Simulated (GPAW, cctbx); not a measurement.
# Where the spherical-atom model fails for SiO₂

SiO₂ in the tetragonal space group P4₂/mnm, a = 4.248 Å and c = 2.707 Å. X-ray intensities were simulated from a density by PBE in GPAW (a 550 eV cutoff and 5 × 5 × 7 k-points), with known thermal motion and noise (60,000 counts for the strongest reflection, and 1.5 % on top), and then refined in cctbx with spherical atoms, as is usual. The goodness of fit tells how far the misfit exceeds the noise, for three ranges of the data; d is the spacing of the reflecting planes.

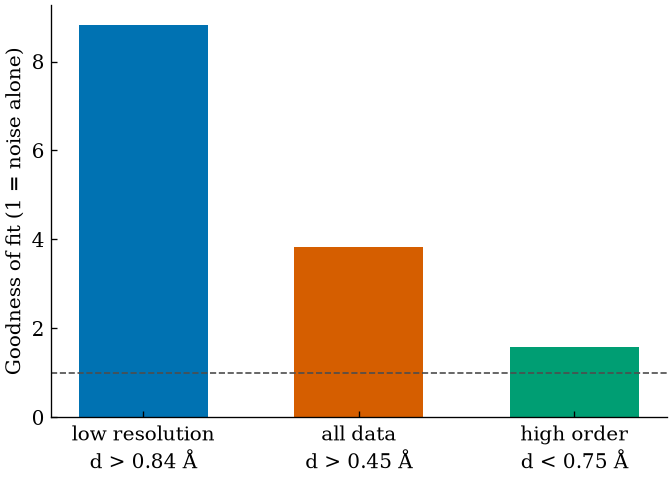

With the low-resolution data alone the goodness of fit is 8.8, with the high-order data 1.6. The misfit shrinks towards high angles but doesn't vanish. In all three fits the displacement parameters stay within 5 % or three standard uncertainties of the true ones.

| data | unique reflections | goodness of fit | R1 (%) |
| --- | --- | --- | --- |
| low resolution | 30 | 8.83 | 1.88 |
| all data | 174 | 3.83 | 1.20 |
| high order | 130 | 1.58 | 0.82 |

Run times and hardware (SiO2), on shared hosts:

| program | run | level | atoms | k-mesh | cutoff | hardware | runs | wall time |
| --- | --- | --- | --- | --- | --- | --- | --- | --- |
| GPAW | SCF and density | PBE | 6 | 7×5×5 | 550 eV | 8 MPI ranks of Arm Neoverse N1 | 1 | 13 s |
| cctbx | simulated reflections | – | – | – | – | 1 thread of Arm Neoverse N1 | 1 | 0.53 s |
| cctbx | refinement | – | – | – | – | 1 thread of Arm Neoverse N1 | 3 | 0.63 to 0.74 s each |

Each time is that of one step. Some steps read the files of earlier runs, which need not all be listed here.
